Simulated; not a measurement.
# One crystal, many levels of theory: CdF2 (fluorite (111) film, 2 layers)

Which level of theory is worth its cost for the gap of CdF2 (fluorite (111) film, 2 layers)?

Main program and level: unnamed code; density functionals, hybrids and G0W0, plane waves, PAW.

## 1. Set-up

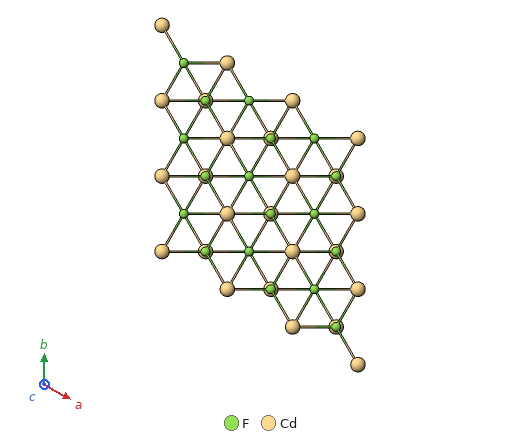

The cell as given, from above (fluorine green, cadmium orange). 3×3×1 cells are drawn. Some periodic images of atoms are drawn too.

The cell holds 6 atoms: 4 F and 2 Cd. Its edges and angles: a = 3.810 Å, b = 3.810 Å, c = 32.100 Å, α = 90.0°, β = 90.0°, γ = 120.0°. It derives from CdF2. Vacuum lies along c.

The structure was relaxed with LDA (ions only). The runs that relaxed it are not among those shown. The default PAW set here is soft_2. Its files were made with PBE. The Coulomb interaction is cut off across the vacuum.

## 2. LDA on the 6×6×1 mesh

The cheap functional maps the bands first; the places of the edges decide which points the dearer methods must see.

This step: DFT, LDA, plane waves, PAW.

Input file input.yaml:

```yaml
crystal:
  lattice:
    - [3.809891337, 0.0, 0.0]
    - [-1.9049456685, 3.2994626835, 0.0]
    - [0.0, 0.0, 32.1]
  atoms:
    - { symbol: F, position: [0.6666666667, 0.3333333333, 0.5239736526] }
    - { symbol: Cd, position: [0.0, 0.0, 0.5466191517] }
    - { symbol: F, position: [0.3333333333, 0.6666666667, 0.5690935133] }
    - { symbol: F, position: [0.3333333333, 0.6666666667, 0.4309064867] }
    - { symbol: Cd, position: [0.6666666667, 0.3333333333, 0.4533808483] }
    - { symbol: F, position: [0.0, 0.0, 0.4760263474] }
  periodic: [true, true, false]
kpoints:
  mp_grid: { grid: [6, 6, 1] }
  band_path:
    path:
      - [0, 0, 0]
      - [0.5, 0, 0]
      - [0.3333333333333, 0.3333333333333, 0]
      - [0, 0, 0]
    npoints: 10
hamiltonian:
  xc: lda
scf:
  occupations: { method: fermi_dirac, width: 0.02 }
  n_extra_bands: 6
output:
  eigenvalues: true
  forces: true
  stress: true
  write_density: true
  write_potential: true
  elf: true
  volumetric_format: npy
```

On the command line:

```
$ dft run input.yaml --threads 8 --pin off --max-ram 17510MiB --backend cpu --events-out ev --progress --plain --runs-dir out
```

Numbers of over 12 decimals in the logs are rounded to 6 here.

Output:

```text
scf.n_extra_bands = 6 over 34 filled bands (N_el = 68.0): the run solves 40 bands
Engine: dft, aarch64-unknown-linux-gnu
Pseudopotentials: kind: paw
Pseudopotential: F, paw, valence charge 7, recommended cutoff 420 eV (normal), F.paw
Pseudopotential: Cd, paw, valence charge 20, recommended cutoff 420 eV (normal), Cd.paw
Functional definition: SPW92
  exchange = slater_x
  correlation = pw_c
Crystal: 6 atoms, lattice volume = 403.516 Å³
Basis set: ecut = 420 eV, 7871 PW (Γ)
Bands: 40, of which v1, the nominal top of the filled ones, is band 34 counted from 1 (33 counted from 0)
Symmetry: 12 space group operations
Space group: P-3m1 (ITA 164), of the structure as read, at distance tolerance 7.4e-5 Å
k-points: 7 of 36
Non-local potential: F, projectors of the file, l = 0: 2, l = 1: 2, l = 2: 1
Non-local potential: Cd, projectors of the file, l = 0: 3, l = 1: 2, l = 2: 2, l = 3: 1
PAW form: soft (Blöchl's): semilocal exchange-correlation on the pseudo side does not see the compensation charge
PAW frozen core: F, regenerated for the run's functional, and the local potential with it (the file was generated under x = pbe(κ = 0.804, μ = 0.219515), c = pbe(β = 0.066725))
PAW frozen core: Cd, regenerated for the run's functional, and the local potential with it (the file was generated under x = pbe(κ = 0.804, μ = 0.219515), c = pbe(β = 0.066725))
PAW one-centre angular grid: F, 110 points (default); XC on 64 Gauss nodes
PAW one-centre angular grid: Cd, 590 points (default); XC on 64 Gauss nodes
Initial density: superposition of atomic densities (neutral atoms: chi_scale 0, normalization atom), corrected by the library's trained network
Initial wavefunctions: pseudopotential atomic-orbital guess
Functional: x = slater, c = lda
SCF iter   1: F=—  HF=-19411.828245 eV  |F-HF|=—  |Δ(HF+E_count)|=         —  Δρ=9.70e-3  dr2=2.72e-1  ethr=1.77e-3  ⟨swp⟩=13.9  Hψ=1716  notcnv=0  defer=1
preconditioner: auto → Resta (q_TF=auto, 2.028 Å⁻¹)  ε∞=2.0  [insulator: Δε(μ)=2.932 eV  Ē_g=13.640 eV  σ=0.020 eV  W_gap=1.00  n_scr=62 (ndim 8)  ℏωp=13.3 eV  f_vac=0.787  D(μ)=0.00/eV (n_scr^D=0)  ε∞_Penn≈2.0  vacuum switching on, ρ_ref=1.3e-2 e/Å³]
SCF iter   2: F=—  HF=-19411.754811 eV  |F-HF|=—  |Δ(HF+E_count)|=   7.34e-2  Δρ=3.91e-3  dr2=2.68e-2  ethr=4.00e-4  ⟨swp⟩=3.3  Hψ=627  notcnv=0  defer=9
SCF iter   3: F=—  HF=-19411.746603 eV  |F-HF|=—  |Δ(HF+E_count)|=   8.21e-3  Δρ=9.48e-4  dr2=2.21e-3  ethr=3.93e-5  ⟨swp⟩=3.0  Hψ=568  notcnv=0  defer=9
SCF iter   4: F=—  HF=-19411.746188 eV  |F-HF|=—  |Δ(HF+E_count)|=   4.15e-4  Δρ=3.94e-4  dr2=3.36e-4  ethr=3.25e-6  ⟨swp⟩=2.9  Hψ=539  notcnv=0  defer=9
SCF iter   5: F=—  HF=-19411.746162 eV  |F-HF|=—  |Δ(HF+E_count)|=   2.57e-5  Δρ=2.05e-4  dr2=1.05e-4  ethr=4.94e-7  ⟨swp⟩=2.9  Hψ=571  notcnv=0  defer=9
SCF iter   6: F=—  HF=-19411.746143 eV  |F-HF|=—  |Δ(HF+E_count)|=   1.98e-5  Δρ=2.05e-5  dr2=1.04e-6  ethr=1.55e-7  ⟨swp⟩=2.7  Hψ=507  notcnv=0  defer=9
SCF iter   7: F=—  HF=-19411.746321 eV  |F-HF|=—  |Δ(HF+E_count)|=   1.78e-4  Δρ=6.78e-6  dr2=1.34e-7  ethr=1.47e-10  ⟨swp⟩=24.3  Hψ=3011  notcnv=0
SCF iter   8: F=-19411.746321 eV  HF=-19411.746321 eV  |F-HF|=1.17e-9  |Δ(HF+E_count)|=   4.48e-8  Δρ=1.31e-6  dr2=3.79e-9  ethr=1.47e-10  ⟨swp⟩=12.9  Hψ=2194  notcnv=0
SCF 1 converged in 8 iterations: F = -19411.746321 eV  dr2 = 3.79e-9
[...]
NSCF: frozen V_eff on 31 k-points
WARN: The output density's exchange-correlation potential varies sharply where the density is thin. Do not read a vacuum level from v_tot or v_xc, or from such a field of the output density. On a cell that repeats whose density bears no net charge and no dipole along the vacuum's axis use v_es (v_loc + v_h of the components); under efield.dipole_correction with no amplitude use v_es + v_field, which holds any externa [...]
SCF converged after 8 iterations
Free energy (F): -19411.746321 eV
Harris-Foulkes:  -19411.746321 eV  (|F-HF|=1.17e-9)
Internal energy: -19411.746321 eV  (E = F + TS)
E sigma→0 (E₀):  -19411.746321 eV
Fermi energy:    -6.763879 eV
--- Per-component energies (eV) ---
  E_band       = -1960.434749
  E_kinetic    = 1827.093120
  E_local      = -213827.539617  (includes V_loc(G=0)·N_el)
  E_nonlocal   = 391.497573
  E_hartree    = 105924.578020
  E_xc         = -658.284576
  E_vxc        = -840.480051  (∫ρ·V_xc dr)
  E_paw        = -8650.417586  (= ΣΔE_a)
  E_vpaw       = -1360.168676  (= ΣTr[D̂ρ^β])
  E_aug_tail   = 0.008116  (compensation charges beyond the density's cutoff)
  E_ewald      = 95579.332484
  E_core_change = 1.986145  (= ΣΔE_core)
  E_smearing   = -0.000000  (= −TS)
  E_closure    = 0.000000  (closes the sum)
  Σ components = -19411.746321   (vs F -19411.746321, Δ=0.00e0)
--- Forces (eV/Å), atoms counted from 1 ---
  atom   1  F      0.00000000     0.00000000     0.00305614
  atom   2  Cd    -0.00000000    -0.00000000    -0.01089125
  atom   3  F     -0.00000000    -0.00000000     0.00470554
  atom   4  F      0.00000000     0.00000000    -0.00470554
  atom   5  Cd     0.00000000     0.00000000     0.01089125
  atom   6  F     -0.00000000    -0.00000000    -0.00305614
  max |Σ_I F_I| component: 1.39e-17 eV/Å
--- 2D stress c σ (N/m, compression-positive) ---
       -6.284983       0.000000       0.000000
       -0.000000      -6.284983      -0.000000
        0.000000       0.000000       0.000000
  P = ½ c Tr σ = -6.2850 N/m
--- Band table (eV; the first three rows and the last of 7) ---
  k-point 0: bands = [... 30 lower, -8.6794, -8.6794, -8.6362, -8.6362, -5.1793, -3.7752, -0.7248 (-0.7250°), -0.0709 (-0.0992°?), ... 2 higher]
  k-point 1: bands = [... 30 lower, -8.7751, -8.6969, -8.6041, -8.5778, -4.3949, -3.3012, -0.3890 (-0.3892°), 0.2659 (0.2468°), ... 2 higher]
  k-point 2: bands = [... 30 lower, -8.7900, -8.7140, -8.4910, -8.4446, -2.8075, -2.1957, 0.5022 (0.5022°), 1.0319 (1.0309°), ... 2 higher]
  k-point 6: bands = [... 30 lower, -8.7290, -8.6241, -8.6241, -8.5462, -1.3229, -1.3229, 1.8683, 1.9010, ... 2 higher]
  ° read free of the cell's end (the report's vacuum.weakly_bound_levels)
  °? not known for the slab's own: over its row's bound_up_to_ev there, or no deeper under its free states than its continued_xc_part_ev in size
```

Wall time 3.3 s (8 threads of Arm Neoverse V1, shared host); peak memory 0.92 GiB; 23 s of CPU time.

Numbers from this step:

| Property | Result |
| --- | --- |
| filled bands | 34 |
| gap | 3.195 eV |
| valence top at | M |
| conduction bottom at | Γ |
| least direct gap | 3.457 eV |
| cell height | 32.10 Å |
| thickness between outer atoms | 4.436 Å |
| ionisation potential (top face) | 8.374 eV |
| electron affinity (top face) | 5.179 eV |

The gap is indirect, with the least direct gap 0.26 eV higher.

## 3. LDA+SOC on the 6×6×1 mesh

Spin-orbit coupling can split or shift the edges; a non-collinear run measures by how much.

This step: DFT, LDA with spin-orbit coupling, plane waves, PAW.

input.yaml, the sections that differ from step 2:

```yaml
kpoints:
  mp_grid: { grid: [6, 6, 1] }
  band_path:
    path: [[0.0, 0.0, 0.0], [0.5, 0.0, 0.0], [0.3333333333, 0.3333333333, 0.0]]
    npoints: 1
scf:
  occupations: { method: fixed }
  n_extra_bands: 12
magnetization:
  noncollinear: true
  spin_orbit: true
# crystal, hamiltonian, output: as in step 2
```

Output:

```text
[...]
non-collinear run that drives no moment, with spin-orbit: no starting moment large enough to seed its density (crystal.atoms[].spin), no starting occupations that ask for one, no magnetisation constraint and no magnetic field, so the semilocal B_xc is pinned to zero
Crystal: 6 atoms, lattice volume = 403.516 Å³
Basis set: ecut = 420 eV, 7871 PW (Γ)
Bands: 80, of which v1, the nominal top of the filled ones, is band 68 counted from 1 (67 counted from 0)
Symmetry: 12 space group operations + 12 with time reversal
[...]
k-points: 7 of 36
Projection manifold: j_resolved (fully-relativistic pseudo-atomic orbitals)
[...]
atom   4  F     -0.00000000     0.00000000    -0.00341798
  atom   5  Cd    -0.00000000     0.00000000     0.01171234
  atom   6  F     -0.00000000    -0.00000000    -0.00266851
  max |Σ_I F_I| component: 1.56e-17 eV/Å
--- 2D stress c σ (N/m, compression-positive) ---
       -6.300105       0.000000       0.000000
        0.000000      -6.300105       0.000000
        0.000000       0.000000       0.000000
  P = ½ c Tr σ = -6.3001 N/m
--- Band table (eV; the first three rows and the last of 7) ---
  k-point 0: bands = [... 64 lower, -8.6108, -8.6108, -8.5804, -8.5804, -5.1798, -5.1798, -3.7775, -3.7775, ... 8 higher]
  k-point 1: bands = [... 64 lower, -8.5826, -8.5826, -8.5644, -8.5644, -4.3960, -4.3960, -3.3035, -3.3035, ... 8 higher]
  k-point 2: bands = [... 64 lower, -8.4827, -8.4827, -8.4380, -8.4380, -2.8093, -2.8093, -2.1979, -2.1979, ... 8 higher]
  k-point 6: bands = [... 64 lower, -8.6115, -8.6115, -8.5433, -8.5433, -1.3271, -1.3271, -1.3211, -1.3211, ... 8 higher]
  ° read free of the cell's end (the report's vacuum.weakly_bound_levels)
[...]
[key lines of the parts left out:]
SCF converged after 9 iterations
Magnetization: |M| = 0.0000 μB,  M = (+0.0000, +0.0000, +0.0000) μB
Free energy (F): -19416.945187 eV
Fermi energy:    -8.369144 eV
```

Wall time 14 s (8 threads); peak memory 2.3 GiB; 1.8 min of CPU time.

Numbers from this step:

| Property | Result |
| --- | --- |
| gap | 3.189 eV |
| valence top at | M |
| conduction bottom at | Γ |
| least direct gap | 3.401 eV |
| cell height | 32.10 Å |
| thickness between outer atoms | 4.436 Å |
| ionisation potential (top face) | 8.369 eV |
| electron affinity (top face) | 5.180 eV |

The gap stands −0.01 eV against LDA.

## 4. HSE06 on the 6×6×1 mesh

HSE06 mixes in a quarter of exact exchange at short range. Exchange couples all pairs of k points, which makes a full band path dear, so levels are read on the mesh and at chosen points.

This step: DFT, HSE06, plane waves, PAW.

Edit input.yaml of step 3 so:

```diff
@@ -19,16 +19,7 @@
 hamiltonian:
-  xc: lda
+  xc: hse06
 scf:
   occupations: { method: fixed }
-  n_extra_bands: 12
-magnetization:
-  noncollinear: true
-  spin_orbit: true
+  n_extra_bands: 6
 output:
   eigenvalues: true
-  forces: true
-  stress: true
-  write_density: true
-  write_potential: true
-  elf: true
-  volumetric_format: npy
```

Output:

```text
[...]
davidson cushion auto → on  (no smearing: the cushion is to keep the highest requested band from converging to the state above it; pin scf.eigensolver.cushion to override)
Crystal: 6 atoms, lattice volume = 403.516 Å³
Basis set: ecut = 420 eV, 7871 PW (Γ)
Bands: 40, of which v1, the nominal top of the filled ones, is band 34 counted from 1 (33 counted from 0)
[... 1 set-up line as in the run before ...]
[...]
k-points: 7 of 36
[...]
k-point 0: bands = [... 30 lower, -9.6778, -9.6778, -9.6312, -9.6312, -3.8660, -2.5856, -0.2083, 0.0711, ... 2 higher]
  k-point 1: bands = [... 30 lower, -9.7594, -9.6793, -9.5840, -9.5456, -3.1072, -2.0886, 0.1622, 0.4456, ... 2 higher]
  k-point 2: bands = [... 30 lower, -9.8370, -9.6935, -9.4524, -9.3901, -1.4555, -0.8822, 1.2418, 1.5013, ... 2 higher]
  k-point 6: bands = [... 30 lower, -9.7944, -9.5790, -9.5759, -9.5759, 0.2131, 0.2131, 3.0986, 3.0986, ... 2 higher]
  the weakly bound empty levels are not read free of the cell's end (exact_exchange)
[key lines of the parts left out:]
Free energy (F): -19750.586450 eV
Fermi energy:    -9.314490 eV
```

The job ended after 52 s (8 threads; peak memory 6 GiB).

Numbers from this step:

| Item | Value |
| --- | --- |
| gap | 5.449 eV |
| valence top at | M |
| conduction bottom at | Γ |
| least direct gap | 5.765 eV |
| ionisation potential (top face) | 9.314 eV |
| electron affinity (top face) | 3.866 eV |

The gap stands +2.25 eV against LDA.

## 5. G0W0@LDA, 6×6×1 mesh, 480 empty bands, screening to 65 eV

Now the one-shot GW correction: screening in the RPA, then the self-energy of the levels asked for.

This step: G0W0 on LDA, plane waves, PAW.

Edit input.yaml of step 4 so:

```diff
@@ -15,11 +15,12 @@
   mp_grid: { grid: [6, 6, 1] }
-  band_path:
-    path: [[0.0, 0.0, 0.0], [0.5, 0.0, 0.0], [0.3333333333, 0.3333333333, 0.0]]
-    npoints: 1
 hamiltonian:
-  xc: hse06
+  xc: lda
 scf:
   occupations: { method: fixed }
-  n_extra_bands: 6
-output:
-  eigenvalues: true
+  convergence: { dr2_threshold: 1.0e-10 }
+gw:
+  n_empty_bands: 480
+  ecut_chi: 65.0
+  qp_bands: [v2, c2]
+  qp_kpoints: band_edges
+  screening: { model: contour_deformation }
```

Output:

```text
[...]
Crystal: 6 atoms, lattice volume = 403.516 Å³
Basis set: ecut = 420 eV, 7871 PW (Γ)
Bands: 41, of which v1, the nominal top of the filled ones, is band 34 counted from 1 (33 counted from 0)
[... 1 set-up line as in the run before ...]
[...]
k-points: 7 of 36
[...]
5    36     -1.5447   -10.9147    -3.4432   -16.5638  0.8250     0.7588     0.6612  root
     6    33     -8.6241   -32.8638     5.5404   -25.7028  0.7657   -10.2993   -10.2447  root
     6    34     -8.5461   -32.2808     5.8925   -24.6533  0.7537   -10.3539   -10.2812  root
     6    35     -1.3228   -11.5968    -3.5764   -17.4602  0.8196     1.0764     0.9641  root ?
     6    36     -1.3228   -11.5968    -3.5764   -17.4602  0.8196     1.0764     0.9641  root ?
[key lines of the parts left out:]
SCF converged after 10 iterations
Free energy (F): -19411.746321 eV
Fermi energy:    -8.374481 eV
```

It took 2.6 min on 8 threads; peak memory 5.2 GiB.

Numbers from this step:

```
bands summed                                 : 514
plane waves in the screening matrix          : 517
G0W0 gap on the mesh                         : 6.546 eV
k of the valence top                         : 0, -0.5, 0
k of the conduction bottom                   : 0, 0, 0
starting gap on the mesh                     : 3.195 eV
least direct G0W0 gap on the computed points : 6.926 eV
```

The gap on the mesh goes from 3.20 eV to 6.55 eV, a correction of +3.35 eV. Between the two edge states, bare exchange in place of the xc potential would open the gap by 11.86 eV, and correlation takes back 8.51 eV.

## 6. Gap and cost by level

Times are wall times on 8 threads of Arm Neoverse V1, shared host, good to a factor of about two. G0W0 rows are gaps on the mesh, lowered by the amount that the mesh misses the start's edges, a rough step that assumes the same correction there, and left as they are where G0W0 moved an edge. Each GW time includes its own self-consistent start, and the row with a band path holds that path's cost.

```csv
level,mesh,"empty bands, cutoff",gap (eV),least direct gap (eV),time
LDA,6×6×1,-,3.20,3.46,3.3 s
LDA+SOC,6×6×1,-,3.19,3.40,14 s
HSE06,6×6×1,-,5.45,5.77,52 s
G0W0@LDA,6×6×1,"480, 65 eV",6.55,-,2.6 min
```

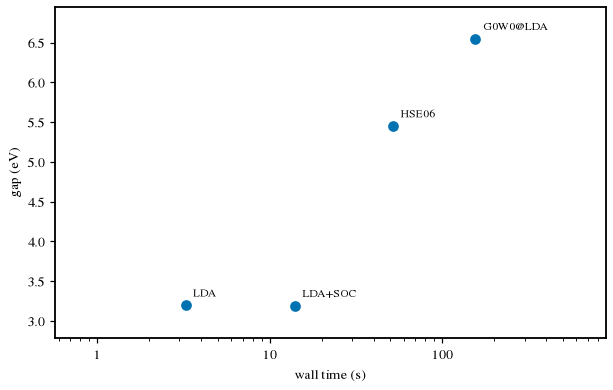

Gap against wall time for each level.

## 7. What came out

```yaml
lda: 3.20 eV
lda_soc: 3.19 eV
hse06: 5.45 eV
g0w0_lda: 6.55 eV (514 bands)
how_g0w0_is_read: gap on the mesh, lowered by the amount that the mesh misses the start's edges, a rough step that assumes the same correction there
known_limits: not at the basis limit; coarse mesh for a sheet; d shell near the gap, gap tends to lie low; no spin-orbit coupling
```

In words: No functional comes within 0.25 eV of G0W0@LDA. Of the functionals, HSE06 lies nearest G0W0@LDA (−1.10 eV), at 0.33 times its time. Spin-orbit coupling changes the LDA gap by −0.006 eV; only rows marked SOC hold it. Bands and cutoff are finite, so the gap is not at the basis limit. The miss can reach some tenths of an eV and take either sign; the mesh is an error of its own. In a film the band edges may be surface states, so its gap need not approach the bulk's. At these cutoffs the gaps of films stand short of the band limit, often by tenths of an eV, while the trend with thickness is less touched. The mesh in the plane is coarse for a sheet; gap and any exciton binding can still move on denser ones. A d shell, filled or nearly so, lies near the gap. One-shot GW converges very slowly in bands there, not always from below, and on a semilocal start the gap tends to come out low; starts rich in exact exchange can overshoot instead.

[Paths, hosts, dates, memory and timing lines, banners, echoed tables and standing remarks are left out of the program output.]

[Logs are printed without paths, hosts, clocks, repeated set-up lines and the standing remarks that a program may print on its own settings, such as how far it seeks lower states.]

[Runs of the session that timed out or met a known fault of the program may be left out.]

[Cells called generated may have been cut or substituted from an entry of the Crystallography Open Database or the Materials Project.]

[Hosts, paths, dates, database ids (printed as entryN), source tags and the programs' standing remarks are cut or masked in the printed files.]
